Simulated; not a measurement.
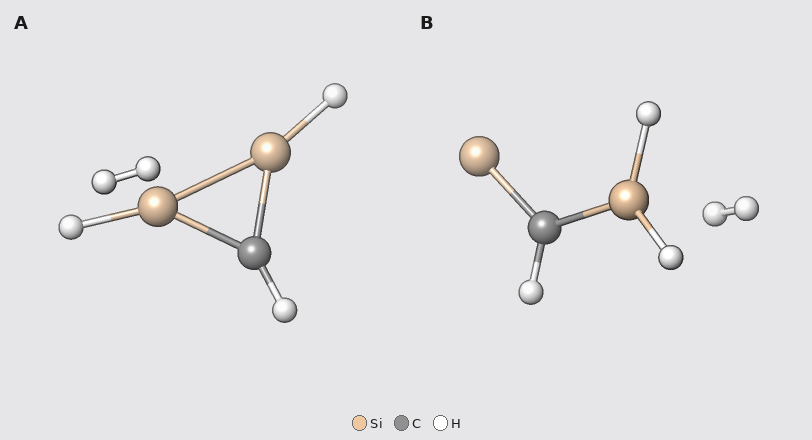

2 stationary structures of one formula. The species has charge +1 and is a spin singlet. Geometries: PBE0-D4/def2-TZVP. Electronic energies: B3LYP-D4/def2-TZVPP, without zero-point energy. No frequency run is at hand to confirm each as a minimum. Each is one conformer, not always the lowest.

Rank them by energy, lowest first.

Answer. B is lowest (C1); A lies 0.697 eV above it (C1).

Give E(B) − E(A) in eV at these levels too: r2SCAN-D4/def2-TZVPP; PBE0-D4/def2-TZVP; ωB97M-V/def2-TZVPP; PBE0-D4/def2-TZVPP; B3LYP-D4/def2-TZVPP; RHF-CCSD(T) (frozen core)/def2-TZVPP; PBE-D4/def2-TZVPP.

```json
{"level": "r2SCAN-D4/def2-TZVPP", "E(B) − E(A) (eV)": "−0.362"}
{"level": "PBE0-D4/def2-TZVP", "E(B) − E(A) (eV)": "−0.454"}
{"level": "ωB97M-V/def2-TZVPP", "E(B) − E(A) (eV)": "−0.739"}
{"level": "PBE0-D4/def2-TZVPP", "E(B) − E(A) (eV)": "−0.456"}
{"level": "B3LYP-D4/def2-TZVPP", "E(B) − E(A) (eV)": "−0.697"}
{"level": "RHF-CCSD(T) (frozen core)/def2-TZVPP", "E(B) − E(A) (eV)": "−0.611"}
{"level": "PBE-D4/def2-TZVPP", "E(B) − E(A) (eV)": "−0.423"}
```

Run times: 14 timed runs behind this (inputs of 8 atoms) needed 1.3 to 63 s of wall time each (median 2.8 s), on 2 threads of Intel Xeon Platinum 8488C. Among them: PBE-D4/def2-TZVPP (2 runs), 1.3 to 1.7 s each; PBE0-D4/def2-TZVP (2 runs), 50 to 63 s each. Each time covers all that its run computed. The hosts were shared, so the times are rough. The program was a development build.
